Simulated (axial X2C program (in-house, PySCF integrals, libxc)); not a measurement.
## Relativistic diatomic calculation, with input and output: RhSe⁺

System: RhSe⁺, single determinant with M_S = 1 and |Λ| = 0 (not the lowest found).
Method: PBE0, spin-free X2C-1e, Rh dyall-cv3z, Se dyall-cv3z (cores contracted) (axial X2C program (in-house, PySCF integrals, libxc)).

### Input
```
{"zs": [45, 34], "q": 1, "bas": ["dyall-cv3z", "dyall-cv3z"], "levels": ["PBE0", "HF", "PBE"], "cc": true, "r0": 2.17, "thr": -2.0, "nmax": 90, "npts": 10, "nst": 2, "ntry": 6}
```

The line is the task of a batch: nuclear charges, charge, bases, the levels to run, a first guess of the distance and further settings. This report covers PBE0 without spin-orbit coupling. The log is that of the reference distance 2.263 Å, started from orbitals converged before.

Hardware: 1 thread of Arm Neoverse V1, 24 GiB of memory available, shared host.

The run was one of a batch that the task file lists, launched with:
```bash
python <driver script> task.json out
```

### The program's output
```
spin-free X2C-1e  PBE0
basis functions 252  fitting functions 1260  grid points 5804
iter        total energy     max residual
   1      -7212.752693918     4.19e-05
   2      -7212.752693931     5.72e-05
   3      -7212.752693949     4.38e-05
   4      -7212.752693953     4.37e-05
   5      -7212.752693963     3.89e-06
   6      -7212.752693964     2.34e-06
converged
one-electron -10671.41521522  Coulomb 3328.72243647  exact exchange -56.03253389  xc functional -171.80074973  nuclear repulsion 357.77336841
```

### The points of the curve

| R (Å) | E (hartree) | dipole (D; origin at the first atom, positive when the second is positive) | highest filled (eV) | lowest empty (eV) |
| --- | --- | --- | --- | --- |
| 2.127 | −7212.755810 | 2.44 | −13.21 | −10.53 |
| 2.195 | −7212.755796 | 2.62 | −13.30 | −10.50 |
| 2.263 | −7212.752694 | 2.84 | −13.35 | −10.45 |
| 2.342 | −7212.746495 | 3.12 | −13.22 | −10.36 |
| 2.421 | −7212.738656 | 3.44 | −13.09 | −10.24 |

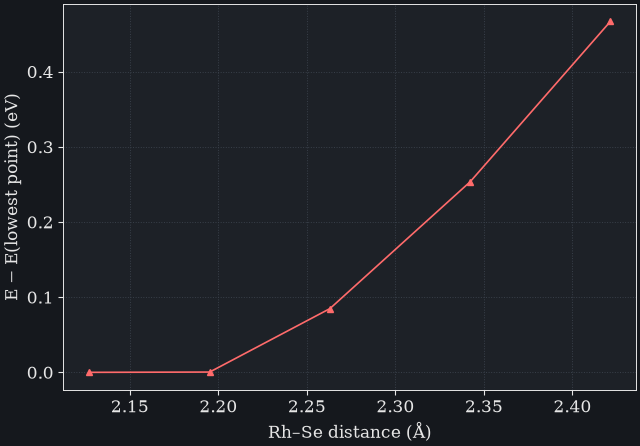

Energy at 5 bond lengths, for one set of occupations held fixed; the line joins the points. The lowest point is at 2.13 Å, the end of the range, so no minimum is bracketed. The lowest point lies 2.27 eV below Rh⁺ + Se.

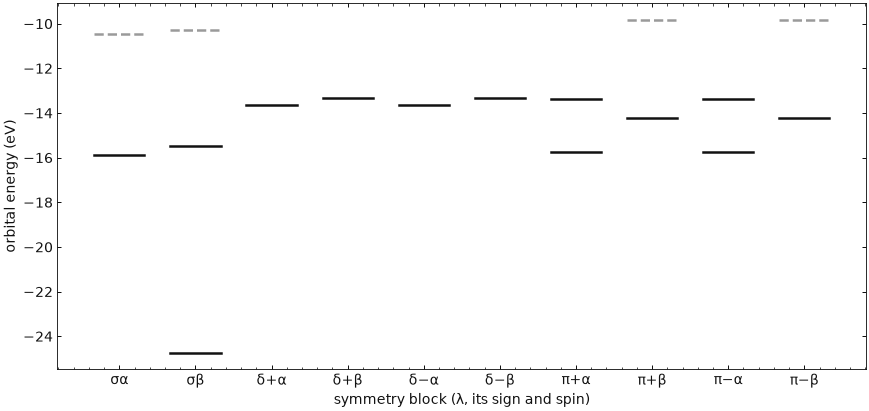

Orbital energies near the frontier at 2.26 Å, filled (solid) and empty (dashed); a label such as π−α means λ = −1 and α spin. The highest filled orbital (δ−β; 100 % Rh d) lies at −13.35 eV, the lowest empty one (σα; 55 % Rh d, 24 % Se p) at −10.45 eV.

### Summary

| quantity | value |
| --- | --- |
| outcome | converged |
| largest ⟨S²⟩ along the curve | 2.02 |
| wall time | 12 s |
| peak memory | 0.98 GiB |

### Notes

To bear in mind: 5 of the 10 points asked for were kept.
